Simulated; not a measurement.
**Ir: single-point calculation**

Ir (Fd-3m, 2 atoms in the cell), set up with DFT, PBE, all-electron datasets made for the crystal.

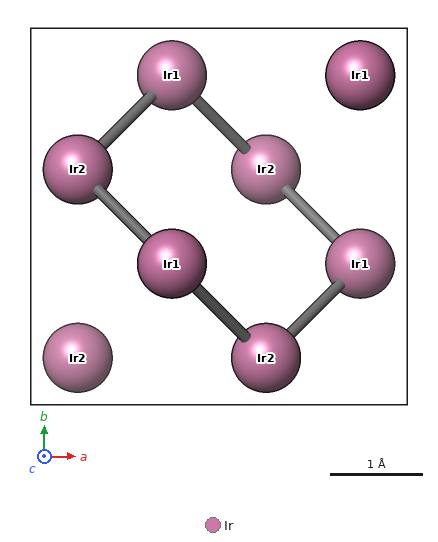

**Figure 1.** The structure (ball-and-stick view of the cell 4 times as large as that of the calculation, set on its symmetry axes, along the c axis; atoms are numbered from 1 in the order of the input). An atom can appear more than once, as a periodic image.

The input:
```yaml
crystal:
  lattice:
    - [0.0, 2.0668462282, 2.0668462282]
    - [2.0668462282, 0.0, 2.0668462282]
    - [2.0668462282, 2.0668462282, 0.0]
  atoms:
    - { symbol: Ir, position: [-0.125, -0.125, -0.125] }
    - { symbol: Ir, position: [0.125, 0.125, 0.125] }
kpoints:
  mp_grid: { grid: [13, 13, 13] }
scf:
  occupations: { method: cold, width: 0.05 }
hamiltonian:
  xc: pbe
  pseudopotentials: { kind: all_electron, datasets: crystal }
output:
  forces: true
  stress: true
  eigenvalues: true
accuracy: high
```

Launch command:
```bash
dft run input.yaml --threads 1 --pin off --max-ram 2048MiB --backend cpu --events-out ev --progress --plain --runs-dir out
```

Output:
```
Error: hamiltonian.pseudopotentials.datasets: crystal, beside a feature not held to (accuracy, as the run sets its own cutoffs) — the datasets of this kind: all_electron run are made for its crystal, and no such run has been held to what stands beside, or a reason given rules it out; change each as told or leave it out, or set another kind (and leave the keys of all_electron out)
```

Outcome:

| quantity | value |
| --- | --- |
| outcome | refused by the program |
| space group (tolerance 0.01 Å) | Fd-3m (227) |
| hardware | 1 thread of Arm Neoverse V1, 24 GiB of memory available, shared host |

Diagnosis:

Settings chosen away from the usual ones: scf.occupations.method = "cold", scf.occupations.width = 0.05, hamiltonian.xc = "pbe", accuracy = "high". The program refused the input: “hamiltonian.pseudopotentials.datasets: crystal, beside a feature not held to (accuracy, as the run sets its own cutoffs) — the datasets of this kind: all_electron run are made for its crystal, and no such run has been held to what stands beside, or a reason given rules it out …”

Cost: the run behind this (2 atoms in its input) lasted 0.04 s of wall time on one thread of Arm Neoverse V1. The machine was shared, so the time is rough. The program was a development build.
